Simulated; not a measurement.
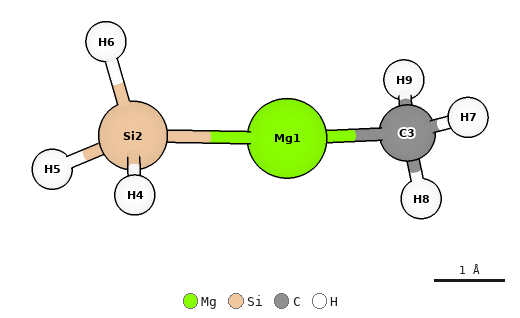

Starting structure of CH6MgSi. Style: ball-and-stick. Shown at a tilt.

Method: RKS PBE0-D4/def2-TZVP.

Input file:
```yaml
crystal:
  periodic: [false, false, false]
  atoms:
    - {symbol: Mg, position_ang: [0.062556, -0.216948, -0.399317]}
    - {symbol: Si, position_ang: [2.063680, -0.247824, 1.234953]}
    - {symbol: C, position_ang: [-1.465809, -0.271934, -1.814769]}
    - {symbol: H, position_ang: [1.720381, 0.295289, 2.587884]}
    - {symbol: H, position_ang: [3.230035, 0.567498, 0.772154]}
    - {symbol: H, position_ang: [2.615158, -1.615003, 1.490498]}
    - {symbol: H, position_ang: [-2.368413, -0.752460, -1.421287]}
    - {symbol: H, position_ang: [-1.755725, 0.733241, -2.140382]}
    - {symbol: H, position_ang: [-1.175456, -0.826423, -2.713089]}
basis:
  gaussian: {orbitals: def2-TZVP}
hamiltonian: {xc: pbe0, dispersion: d4}
relax: {f_tol: 0.005, max_steps: 200}
```

Launched with:
```bash
dft run in.yaml --threads 4 --pin off --events-out ev --progress --plain --max-ram 9574MiB
```

**Predict the outcome.**

Mg1 moves most after the best rigid fit: 0.084 Å. By element the largest moves are Mg 0.084 Å, H 0.039 Å, Si 0.002 Å, C 0.001 Å. Bond angles that change, for instance: Si2–Mg1–C3 175.8° → 180.0°. After 4 geometry steps the energy has fallen by 0.07 kcal/mol. The largest force component goes from 0.075 to 0.0018 eV/Å. Cost: 8 s on 4 threads of Arm Neoverse V1 (shared host).

Final geometry:

```xyz
9

Mg    0.1100   -0.2609   -0.4530
Si    2.0653   -0.2476    1.2360
C    -1.4660   -0.2715   -1.8141
H     1.6862    0.3016    2.5749
H     3.2309    0.5745    0.7846
H     2.6210   -1.6098    1.5079
H    -2.3613   -0.7434   -1.3959
H    -1.7489    0.7421   -2.1166
H    -1.2110   -0.8196   -2.7272
```

The end point in the same view:

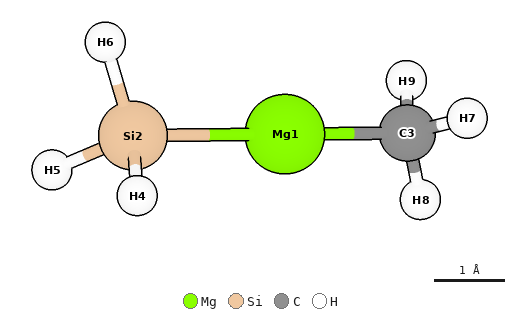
